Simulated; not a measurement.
CH6FNSi: several calculations on one system

## 1. Relaxation

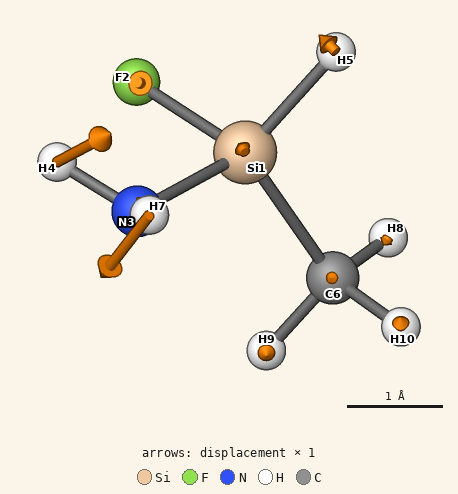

A relaxation of CH6FNSi. The starting structure is drawn; orange arrows show the displacements, at their true length. The two geometries are superimposed by the best rigid fit.

Style: ball-and-stick. Shown from a free direction.

The run was meant to prepare an end point of a later path (reaction) calculation, from a guessed geometry; whether the relaxed structure still is that end point isn't judged here.

Level of theory: RKS BLYP/def2-SVP. (no spin polarisation; force threshold 0.03 eV/Å; at most 50 steps)

> Atoms of which element are displaced furthest, and by how much?

Hydrogen: up to 1.28 Å, against 0.37 Å for fluorine.

> Describe the change and its energy.

Over 14 accepted moves (15 points after the start) the energy falls by 7.27 kcal/mol. The largest force component goes from 0.61 to 0.0099 eV/Å. The line search rejected the trial step at point 3 of the run, counted from 0. H7 moves most after the best rigid fit: 1.28 Å. Largest moves by element: H 1.28 Å, F 0.37 Å, N 0.26 Å, Si 0.16 Å, C 0.09 Å. Near-neighbour distances that change, for instance: Si1–F2 1.666 → 1.656 Å, Si1–C6 1.871 → 1.880 Å, Si1–H5 1.502 → 1.495 Å, Si1–N3 1.738 → 1.732 Å. Among the angles between lasting bonds that change: Si1–N3–H4 100.7° → 120.0°, F2–Si1–N3 95.4° → 113.3°, N3–Si1–H5 117.3° → 107.3°. The run took 14 s on 2 threads of Intel(R) Xeon(R) 6975P-C (Granite Rapids), with other jobs on the host, peak memory 0.16 GiB.

## 2. Relaxation

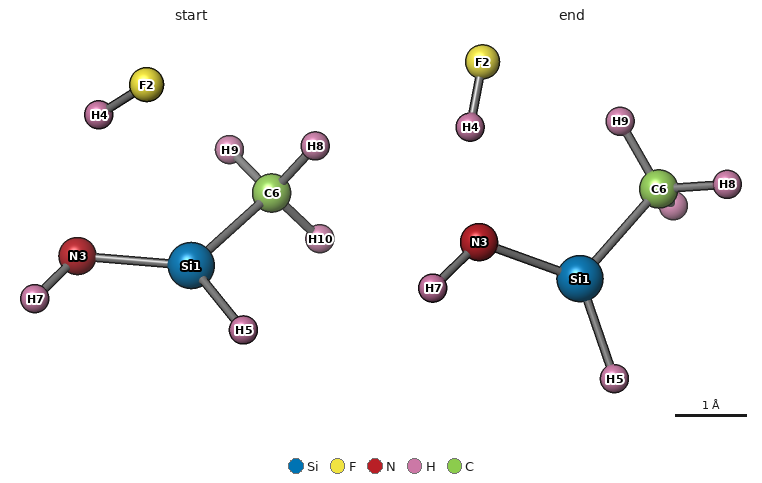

The structure of CH$_{6}$FNSi before (left) and after (right) a relaxation, at one scale.

A ball-and-stick model, seen at a tilt.

The run was meant to prepare an end point of a later path (reaction) calculation, from a guessed geometry; whether the relaxed structure still is that end point isn't judged here.

Computed with an electronic-structure code, RKS BLYP/def2-SVP. (no spin polarisation; force threshold 0.03 eV/Å; at most 50 steps)

**Describe what moved and what it gained.**

Over 15 geometry steps the energy falls by 34.9 kJ/mol. Largest force component: 1 eV/Å at the start, 0.0055 eV/Å at the end. F2 moves most after the best rigid fit: 1.48 Å. Largest moves by element: F 1.48 Å, H 1.15 Å, N 0.87 Å, C 0.30 Å, Si 0.22 Å. Some distances before and after: F2–H4 0.925 → 0.981 Å, Si1–C6 1.871 → 1.867 Å. Among the angles between lasting bonds that change: H5–Si1–C6 113.0° → 117.4°, Si1–C6–H9 109.7° → 105.3°, Si1–N3–H7 117.7° → 121.1°.

Limits of the set-up: the start holds two separate molecules, 2.3 Å apart at their closest, whose relative position is a soft coordinate and is computed without a dispersion correction.

## 3. Path

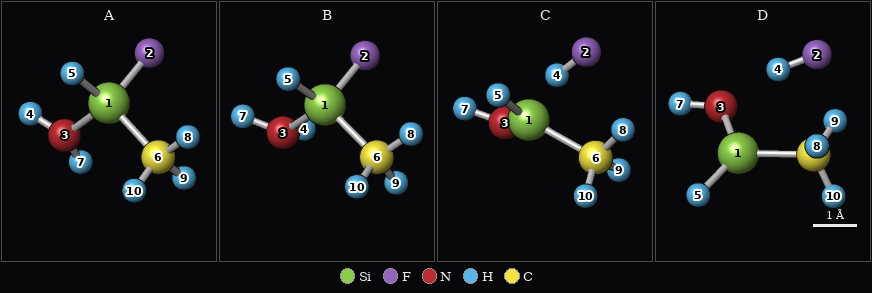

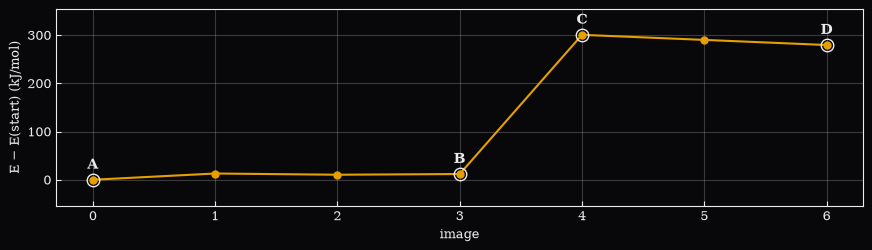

A search for the minimum-energy path of CH$_{6}$FNSi by the nudged elastic band. Images are numbered from 0 (start) to 6 (end). Frames A to D are images 0, 3, 4, 6. Style: ball-and-stick. Shown from a free direction.

Computed with an electronic-structure code, RKS BLYP/def2-SVP. Settings: 5 movable images; climbing image; force threshold 0.05 eV/Å; iteration limit 60; starting path through a guess of the saddle point.

### Describe the mechanism and the energy profile.

The energy climbs by 300.6 kJ/mol to image 4 and then falls by 21.1 kJ/mol, so the end point sits at +279.5 kJ/mol. The path has more than one stage, and so few images may leave a stage unresolved. Breaking: N3–H4 (1.02 → 1.68 at the top → 1.66 Å), Si1–F2 (1.66 → 2.46 at the top → 3.38 Å). Forming: F2–H4 (3.27 → 1.00 at the top → 0.98 Å). The band converged in 15 iterations. The largest component of the band force went from 12 to 0.048 eV/Å. The climbing image converged on the top of the path. Its vibrational analysis gives one imaginary mode (107i cm⁻¹), as a transition state must have.
